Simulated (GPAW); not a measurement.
# Eigenchannels: Sb chain with one Pd atom in line

The transmission of a Sb chain with one Pd atom in line is taken apart here into eigenchannels, independent ways through the junction (PBE in GPAW, DZP basis). They are numbered by size at each energy, so that one number can stand for different waves at different energies. The atoms stand where they were built, without relaxation. Spin–orbit coupling is left out. Both spins are treated alike.

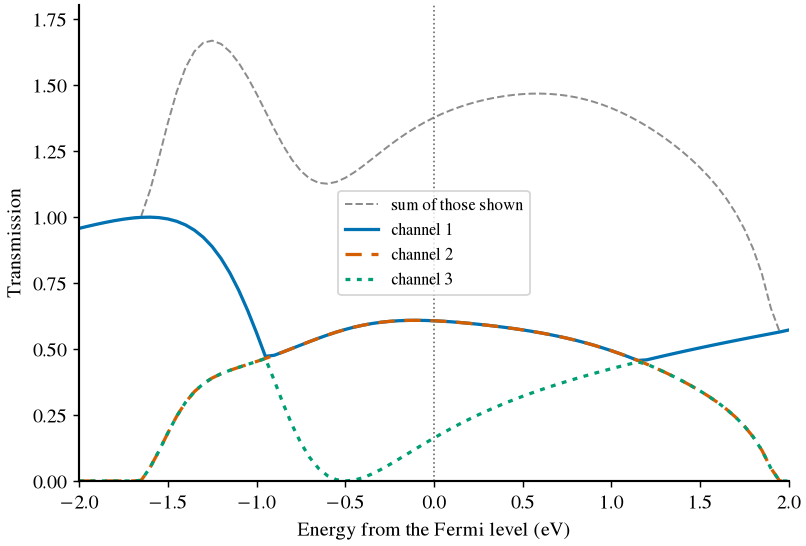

At the Fermi level channel 1, channel 2 and channel 3 pass 0.61, 0.61 and 0.16 of an electron wave for each spin. In this window channel 2 passes more than a tenth only between −1.55 and 1.85 eV. The leads are straight, evenly spaced chains, which a free chain of such atoms needn't be.

Values given without a source come from calculations.

The run (GPAW, transmission, PBE, LCAO, Sb8Pd, 9 atoms, k-mesh 1×1×3, basis dzp, transverse mesh 1×1) took 26 s on 1 thread of Arm Neoverse V2, shared host.
